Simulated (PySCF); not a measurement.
Geometry relaxation, with input and output: C2H7Ga

C2H7Ga, SMILES [CH3][GaH][CH3], computed with PBE0-D3(BJ)/def2-SVPD geometry optimisation, gas phase (PySCF 2.14.0).

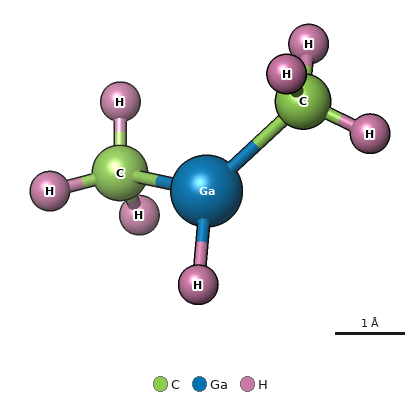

**Figure 1.** The starting structure (ball-and-stick view, seen at a tilt). Sticks mark near contacts.

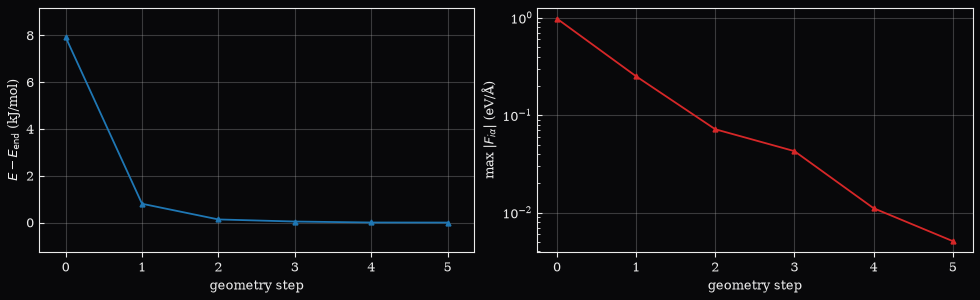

**Figure 2.** Progress of the relaxation, step by step (steps are counted from 0).

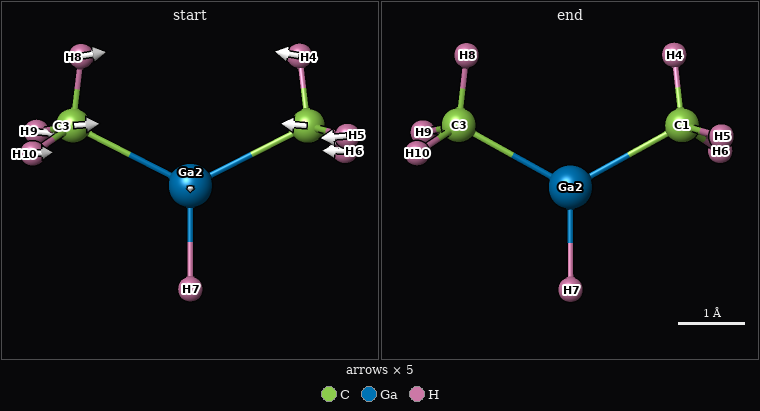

**Figure 3.** Before (left) and after (right) the relaxation, at one scale (ball-and-stick view, seen on its broad side). The white arrows give the displacements, magnified 5 times. The energy falls by 7.93 kJ/mol in 5 geometry steps. Largest force component: 0.98 eV/Å at the start, 0.0051 eV/Å at the end. The atom that moves furthest after the best rigid fit is H9 (0.097 Å). Largest moves by element: H 0.097 Å, C 0.090 Å, Ga 0.024 Å. Distances before and after: C1–Ga2 2.033 → 1.969 Å, Ga2–H7 1.596 → 1.579 Å, C1–H4 1.095 → 1.099 Å. Among the angles that change: C1–Ga2–C3 126.2° → 122.2°, Ga2–C1–H4 110.6° → 113.0°. (Atoms are counted from 1 in the order of the input.)

The input that produced these results follows, with the program's output.

### Input file
```
{"job": {"xc": "PBE0", "basis": "def2-SVPD", "d3": "d3bj", "grid": 2, "kind": "geom"}, "charge": 0, "multiplicity": 1}
C     -1.732934    -0.560634     0.150556
Ga    -0.056735     0.299226    -0.613049
C      1.771603     0.357563     0.271726
H     -1.499671    -1.110212     1.068209
H     -2.492641     0.188462     0.393227
H     -2.185056    -1.260578    -0.558267
H     -0.187904     0.990152    -2.045238
H      1.698929     0.068634     1.325029
H      2.470881    -0.329500    -0.213943
H      2.213529     1.356887     0.221749
```

The first line tells a small driver script what to run in PySCF; the rest is the geometry in Å.

Launched with:
```bash
OMP_NUM_THREADS=1 python <driver script> task.json out
```

### Output
```
step   0  E = -2004.61461151  max force = 0.019099
step   1  E = -2004.61732456  max force = 0.004885
step   2  E = -2004.61757994  max force = 0.001396
step   3  E = -2004.61761412  max force = 0.000833
step   4  E = -2004.61762978  max force = 0.000216
step   5  E = -2004.61763079  max force = 0.000099
optimisation converged
```

### Trajectory as extended XYZ (Å, eV, eV/Å), 6 frames, from step=0 to step=5
```
10
Properties=species:S:1:pos:R:3:forces:R:3 step=0 energy=-54548.34202
C    -1.7329   -0.5606    0.1506    0.9689   0.2402  -0.0648
Ga   -0.0567    0.2992   -0.6130    0.0098  -0.0915   0.1541
C     1.7716    0.3576    0.2717   -0.9821  -0.1125  -0.0814
H    -1.4997   -1.1102    1.0682   -0.0070  -0.0967   0.1639
H    -2.4926    0.1885    0.3932   -0.1023   0.2414  -0.0030
H    -2.1851   -1.2606   -0.5583   -0.0219  -0.0935  -0.2326
H    -0.1879    0.9901   -2.0452    0.0129  -0.0777   0.1617
H     1.6989    0.0686    1.3250    0.0336  -0.0611   0.1846
H     2.4709   -0.3295   -0.2139    0.0848  -0.1761  -0.1886
H     2.2135    1.3569    0.2218    0.0032   0.2274  -0.0940
10
Properties=species:S:1:pos:R:3:forces:R:3 step=1 energy=-54548.41584
C    -1.6375   -0.5408    0.1586    0.2092   0.0623  -0.0961
Ga   -0.0633    0.3329   -0.6821    0.0222  -0.1305   0.2512
C     1.6775    0.3335    0.2753   -0.2221   0.0513  -0.0758
H    -1.3622   -1.0768    1.0776    0.0203   0.0005   0.0212
H    -2.4056    0.2036    0.4205   -0.0209   0.0247  -0.0340
H    -2.1066   -1.2601   -0.5296   -0.0342   0.0203  -0.0328
H    -0.1941    1.0160   -2.0998    0.0019  -0.0159   0.0325
H     1.5628    0.0314    1.3258   -0.0178  -0.0215   0.0160
H     2.3822   -0.3680   -0.1985    0.0098   0.0007  -0.0438
H     2.1468    1.3282    0.2522    0.0316   0.0081  -0.0384
10
Properties=species:S:1:pos:R:3:forces:R:3 step=2 energy=-54548.42279
C    -1.6436   -0.5427    0.1549    0.0612  -0.0440   0.0490
Ga   -0.0596    0.3134   -0.6416   -0.0021   0.0134  -0.0332
C     1.6833    0.3390    0.2738   -0.0496   0.0061   0.0718
H    -1.3931   -1.0856    1.0778   -0.0377  -0.0052   0.0056
H    -2.4088    0.2114    0.3998   -0.0004   0.0097  -0.0142
H    -2.1089   -1.2493   -0.5500   -0.0048   0.0171  -0.0076
H    -0.1906    0.9948   -2.0569   -0.0044   0.0176  -0.0396
H     1.5933    0.0391    1.3280    0.0375  -0.0044   0.0013
H     2.3829   -0.3574   -0.2165   -0.0020  -0.0005  -0.0159
H     2.1452    1.3373    0.2307    0.0022  -0.0097  -0.0171
10
Properties=species:S:1:pos:R:3:forces:R:3 step=3 energy=-54548.42372
C    -1.6392   -0.5440    0.1568    0.0152  -0.0323   0.0263
Ga   -0.0598    0.3146   -0.6433   -0.0023   0.0161  -0.0343
C     1.6795    0.3388    0.2766   -0.0087   0.0097   0.0428
H    -1.3956   -1.0874    1.0812   -0.0194   0.0020  -0.0048
H    -2.4040    0.2122    0.3973   -0.0033   0.0069  -0.0061
H    -2.1055   -1.2476   -0.5503   -0.0075   0.0051  -0.0034
H    -0.1913    0.9966   -2.0615   -0.0003  -0.0032   0.0033
H     1.5961    0.0376    1.3311    0.0178   0.0004  -0.0078
H     2.3770   -0.3569   -0.2180    0.0009  -0.0020  -0.0100
H     2.1429    1.3360    0.2301    0.0076  -0.0029  -0.0059
10
Properties=species:S:1:pos:R:3:forces:R:3 step=4 energy=-54548.42415
C    -1.6430   -0.5475    0.1575    0.0004  -0.0049   0.0005
Ga   -0.0592    0.3120   -0.6365   -0.0002   0.0048  -0.0068
C     1.6836    0.3416    0.2794   -0.0002   0.0020   0.0047
H    -1.4138   -1.0933    1.0838   -0.0020   0.0012  -0.0026
H    -2.4064    0.2131    0.3902    0.0024   0.0051   0.0007
H    -2.1090   -1.2455   -0.5553    0.0016  -0.0020  -0.0018
H    -0.1912    0.9931   -2.0559    0.0007  -0.0067   0.0111
H     1.6144    0.0404    1.3345    0.0014   0.0014  -0.0030
H     2.3778   -0.3525   -0.2232   -0.0034  -0.0034  -0.0037
H     2.1467    1.3386    0.2253   -0.0006   0.0026   0.0010
10
Properties=species:S:1:pos:R:3:forces:R:3 step=5 energy=-54548.42417
C    -1.6437   -0.5482    0.1575   -0.0051  -0.0017  -0.0017
Ga   -0.0591    0.3112   -0.6341    0.0003   0.0010   0.0000
C     1.6844    0.3424    0.2799    0.0045   0.0016  -0.0001
H    -1.4180   -1.0946    1.0841    0.0006   0.0001  -0.0002
H    -2.4063    0.2139    0.3883    0.0020   0.0012   0.0008
H    -2.1091   -1.2451   -0.5570    0.0016  -0.0005   0.0003
H    -0.1910    0.9914   -2.0530    0.0000  -0.0012   0.0006
H     1.6186    0.0413    1.3352   -0.0006   0.0003  -0.0001
H     2.3771   -0.3517   -0.2249   -0.0022  -0.0011  -0.0008
H     2.1470    1.3396    0.2241   -0.0010   0.0003   0.0012
```

### Results in brief

- outcome: converged
- total energy: −2004.617631 hartree
- dipole moment: 0.58 D
- point group: C1
- hardware: 1 CPU thread, shared host
- wall time: 78 s
- peak memory: 0.57 GiB

Hardware: one thread of Intel Xeon Platinum 8259CL. The machine was shared with other jobs.
